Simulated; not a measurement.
# Geometry relaxation of C₃H₂F₄

- system: C₃H₂F₄
- method: B3LYP/def2-SVP, RKS

The geometry comes from this level: PBE0-D4/def2-TZVP. Figures and captions count atoms from 1; the log counts them from 0 in places.

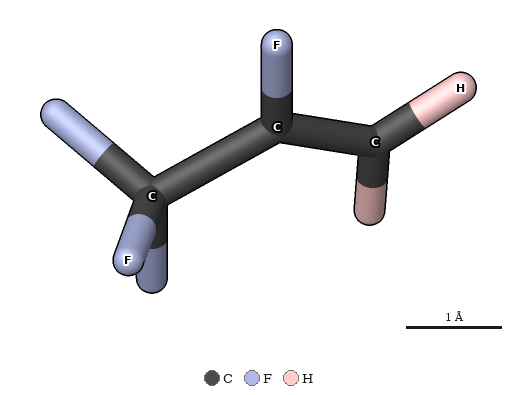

The starting structure (stick view, seen at a tilt).

**Input**
```yaml
crystal:
  periodic: [false, false, false]
  atoms:
    - {symbol: C, position_ang: [0.141300, -0.942200, 1.073600]}
    - {symbol: C, position_ang: [-0.034700, -0.525700, -0.161700]}
    - {symbol: F, position_ang: [-0.225800, -1.353100, -1.186000]}
    - {symbol: C, position_ang: [-0.050500, 0.909300, -0.615200]}
    - {symbol: F, position_ang: [-1.218900, 1.216800, -1.184200]}
    - {symbol: F, position_ang: [0.143300, 1.739700, 0.407600]}
    - {symbol: F, position_ang: [0.905600, 1.134000, -1.519800]}
    - {symbol: H, position_ang: [0.136100, -1.999400, 1.302000]}
    - {symbol: H, position_ang: [0.292200, -0.225700, 1.866800]}
basis:
  gaussian:
    orbitals: def2-SVP
hamiltonian:
  xc: {name: B3LYP}
relax: {}
```

Run on 1 thread of Arm Neoverse V1, 24 GiB of memory available, shared host.

Launched with:
```bash
dft run run.yaml --threads 1 --pin off --max-ram 3480MiB --events-out events.jsonl --progress --plain --runs-dir runs
```

**What the program printed**
```
The last accepted step is kept in runs//last_step.txt (removed where the run ends without a failure and the disk answers)
Functional definition: B3LYP
  name "B3LYP"
  parameter a0 = 0.2
  parameter ax = 0.72
  parameter ac = 0.81
  exchange = (1 - a0 - ax)*slater_x + ax*b88_x + a0*exact_x
  correlation = (1 - ac)*vwn_rpa_c + ac*lyp_c
1174 factors; integrals over basis functions are off by at most 4.3e-4 eV
mean field evaluation 1: about -13993.9489 eV, gradient 5.4e1 eV
mean field evaluation 2: about -13988.9092 eV, gradient 7.3e1 eV
mean field evaluation 4: about -13999.4892 eV, gradient 2.8e0 eV
mean field evaluation 8: about -13999.5551 eV, gradient 8.0e-2 eV
mean field evaluation 16: about -13999.5551 eV, gradient 1.4e-5 eV
mean field -13999.55511537 eV, -514.4741612507 hartree, gradient 1.4e-5 eV, S^2 0.000000; 0 other end points of the search recorded, 0 dependent functions left out
the calculation of the forces begins
reference -13999.55528792 eV, -514.4741675916 hartree; 28, 28 occupied and 80, 80 virtual orbitals, 1174 factors
relax step   1: F+E_penalty+E_count = -13999.55511537 eV  Δ(F+E_penalty+E_count) = +0.000e0 eV  max|allowed force component| = 4.938e-1 eV/Å  Δτ_max = 0.0000 Å  (27 SCF iters, accepted)
these checks for a lower state are left out or cut short: starts, cluster_reference, orbital_swaps, neighbouring_geometries, increment
1174 factors; integrals over basis functions are off by at most 4.5e-4 eV
mean field -13999.56658481 eV, -514.4745827446 hartree, gradient 1.9e-5 eV, S^2 0.000000; 0 other end points of the search recorded, 0 dependent functions left out
the calculation of the forces begins
reference -13999.56675785 eV, -514.4745891039 hartree; 28, 28 occupied and 80, 80 virtual orbitals, 1174 factors
relax step   2: F+E_penalty+E_count = -13999.56658481 eV  Δ(F+E_penalty+E_count) = -1.147e-2 eV  max|allowed force component| = 1.115e-1 eV/Å  Δτ_max = 0.0123 Å  (31 SCF iters, accepted)
these checks for a lower state are left out or cut short: starts, cluster_reference, orbital_swaps, neighbouring_geometries, increment
1174 factors; integrals over basis functions are off by at most 4.5e-4 eV
mean field -13999.56750378 eV, -514.4746165163 hartree, gradient 1.4e-5 eV, S^2 0.000000; 0 other end points of the search recorded, 0 dependent functions left out
the calculation of the forces begins
reference -13999.56767697 eV, -514.4746228808 hartree; 28, 28 occupied and 80, 80 virtual orbitals, 1174 factors
relax step   3: F+E_penalty+E_count = -13999.56750378 eV  Δ(F+E_penalty+E_count) = -9.190e-4 eV  max|allowed force component| = 1.158e-2 eV/Å  Δτ_max = 0.0037 Å  (24 SCF iters, accepted)
these checks for a lower state are left out or cut short: starts, cluster_reference, orbital_swaps, neighbouring_geometries, increment
1174 factors; integrals over basis functions are off by at most 4.5e-4 eV
mean field evaluation 32: about -13999.5675 eV, gradient 1.4e-5 eV
mean field -13999.56751270 eV, -514.4746168439 hartree, gradient 4.1e-5 eV, S^2 0.000000; 0 other end points of the search recorded, 0 dependent functions left out
the calculation of the forces begins
reference -13999.56768588 eV, -514.4746232082 hartree; 28, 28 occupied and 80, 80 virtual orbitals, 1174 factors
relax step   4: F+E_penalty+E_count = -13999.56751270 eV  Δ(F+E_penalty+E_count) = -8.915e-6 eV  max|allowed force component| = 4.976e-3 eV/Å  Δτ_max = 0.0006 Å  (20 SCF iters, accepted)
```

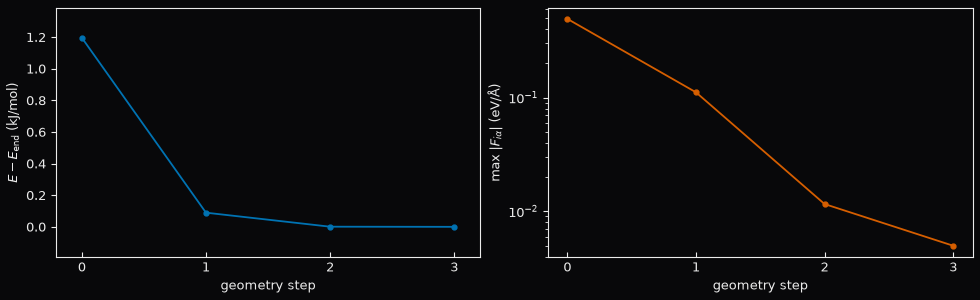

Progress of the relaxation, step by step (the first geometry is step 0 here and step 1 in the log).

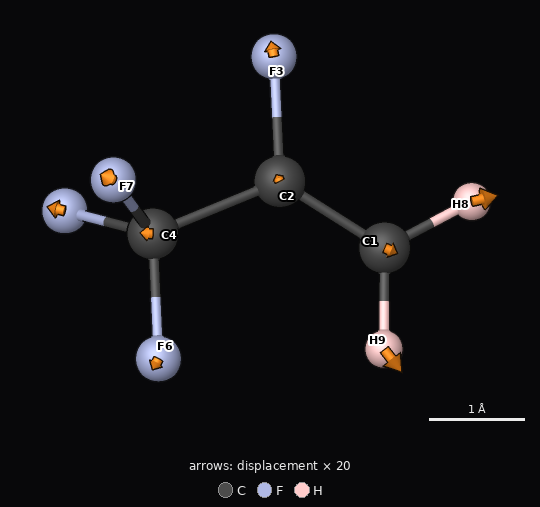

The starting structure with the displacements as orange arrows, magnified 20 times (ball-and-stick view, seen at a tilt). The two geometries are laid on each other by the best rigid fit. The atom that moves furthest after the best rigid fit is H9 (0.016 Å). By element the largest moves are H 0.016 Å, F 0.010 Å, C 0.008 Å. Among the contacts that change: C1–C2 1.315 → 1.327 Å, C1–H8 1.082 → 1.091 Å, C2–C4 1.505 → 1.511 Å, C4–F5 1.335 → 1.341 Å. After 3 geometry steps the energy has fallen by 1.20 kJ/mol. The largest force component goes from 0.49 to 0.005 eV/Å. (Atoms are counted from 1 in the order of the input.)

```
1174 factors; integrals over basis functions are off by at most 4.5e-4 eV
mean field -13999.56751270 eV, -514.4746168439 hartree, gradient 4.1e-5 eV, S^2 0.000000; 1 other end points of the search recorded, 0 dependent functions left out
the calculation of the forces begins
reference -13999.56768588 eV, -514.4746232082 hartree; 28, 28 occupied and 80, 80 virtual orbitals, 1174 factors
Total energy: -13999.56768588 eV, -514.4746232082 hartree
Atom 0 at     0.142350    -0.945866     1.080679 Å, force     0.001332     0.004976     0.002927 eV/Å
Atom 1 at    -0.035637    -0.526799    -0.166128 Å, force    -0.000443    -0.000786    -0.001375 eV/Å
Atom 2 at    -0.227650    -1.357600    -1.193451 Å, force    -0.000017    -0.001351     0.001542 eV/Å
Atom 3 at    -0.051149     0.914621    -0.620283 Å, force    -0.001421    -0.003158    -0.004505 eV/Å
Atom 4 at    -1.224298     1.222019    -1.191438 Å, force     0.001979     0.000517     0.000549 eV/Å
Atom 5 at     0.143575     1.746510     0.410109 Å, force     0.000344     0.000767     0.002542 eV/Å
Atom 6 at     0.909548     1.138984    -1.527801 Å, force    -0.001058     0.000773     0.001388 eV/Å
Atom 7 at     0.136825    -2.013134     1.308694 Å, force    -0.000681    -0.000094    -0.002936 eV/Å
Atom 8 at     0.295036    -0.225035     1.882718 Å, force    -0.000034    -0.001644    -0.000132 eV/Å
Dipole moment:     0.048530    -0.190423     0.357857 e Å
```

**Trajectory as extended XYZ (Å, eV, eV/Å), 4 frames, from step=1 to step=4**
```
9
Properties=species:S:1:pos:R:3:forces:R:3 step=1 energy=-13999.55511
C     0.1413   -0.9422    1.0736    0.0605  -0.0910   0.4089
C    -0.0347   -0.5257   -0.1617   -0.0721   0.1428  -0.4938
F    -0.2258   -1.3531   -1.1860   -0.0390  -0.1611  -0.2085
C    -0.0505    0.9093   -0.6152   -0.0100  -0.0107  -0.0343
F    -1.2189    1.2168   -1.1842   -0.2645   0.0310  -0.1232
F     0.1433    1.7397    0.4076    0.0554   0.2028   0.3006
F     0.9056    1.1340   -1.5198    0.2197   0.0140  -0.2022
H     0.1361   -1.9994    1.3020   -0.0017  -0.3467   0.0738
H     0.2922   -0.2257    1.8668    0.0518   0.2188   0.2787
9
Properties=species:S:1:pos:R:3:forces:R:3 step=2 energy=-13999.56659
C     0.1421   -0.9454    1.0791    0.0103   0.0033   0.0624
C    -0.0354   -0.5259   -0.1653   -0.0101   0.0072  -0.0663
F    -0.2270   -1.3548   -1.1924   -0.0112  -0.0525  -0.0565
C    -0.0509    0.9135   -0.6189   -0.0064  -0.0351  -0.0138
F    -1.2226    1.2200   -1.1892   -0.0915   0.0194  -0.0447
F     0.1435    1.7448    0.4085    0.0207   0.0791   0.1115
F     0.9081    1.1370   -1.5256    0.0771   0.0137  -0.0723
H     0.1367   -2.0099    1.3079   -0.0017  -0.0882   0.0114
H     0.2942   -0.2256    1.8790    0.0128   0.0530   0.0683
9
Properties=species:S:1:pos:R:3:forces:R:3 step=3 energy=-13999.56750
C     0.1423   -0.9461    1.0806    0.0014   0.0085   0.0065
C    -0.0355   -0.5267   -0.1661   -0.0002  -0.0021   0.0003
F    -0.2275   -1.3571   -1.1937   -0.0006  -0.0040  -0.0001
C    -0.0511    0.9147   -0.6201   -0.0029  -0.0116  -0.0096
F    -1.2243    1.2217   -1.1912   -0.0014   0.0028  -0.0010
F     0.1436    1.7468    0.4098    0.0019   0.0060   0.0108
F     0.9094    1.1387   -1.5278    0.0025   0.0032  -0.0018
H     0.1367   -2.0133    1.3090   -0.0005  -0.0004  -0.0049
H     0.2950   -0.2251    1.8826   -0.0001  -0.0024  -0.0002
9
Properties=species:S:1:pos:R:3:forces:R:3 step=4 energy=-13999.56751
C     0.1424   -0.9459    1.0807    0.0013   0.0050   0.0029
C    -0.0356   -0.5268   -0.1661   -0.0004  -0.0008  -0.0014
F    -0.2276   -1.3576   -1.1935    0.0000  -0.0014   0.0015
C    -0.0511    0.9146   -0.6203   -0.0014  -0.0032  -0.0045
F    -1.2243    1.2220   -1.1914    0.0020   0.0005   0.0005
F     0.1436    1.7465    0.4101    0.0003   0.0008   0.0025
F     0.9095    1.1390   -1.5278   -0.0011   0.0008   0.0014
H     0.1368   -2.0131    1.3087   -0.0007  -0.0001  -0.0029
H     0.2950   -0.2250    1.8827    0.0000  -0.0016  -0.0001
```

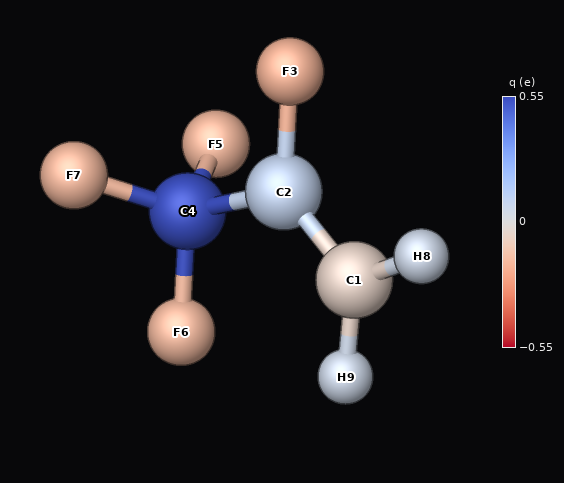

Mulliken charges, as the colour of each atom (ball-and-stick view, seen at a tilt; atoms are numbered from 1 in the order of the input). By element: C −0.06 to +0.53, F −0.18 to −0.16 and H +0.06 e.

**Key numbers**

- outcome: converged
- total energy: −514.474623 hartree
- basis functions: 108
- largest force: 0.006 eV/Å
- SCF solution under orbital rotations: stable
- dipole moment: 1.96 D
- wall time: 26 s
- peak memory: 0.24 GiB
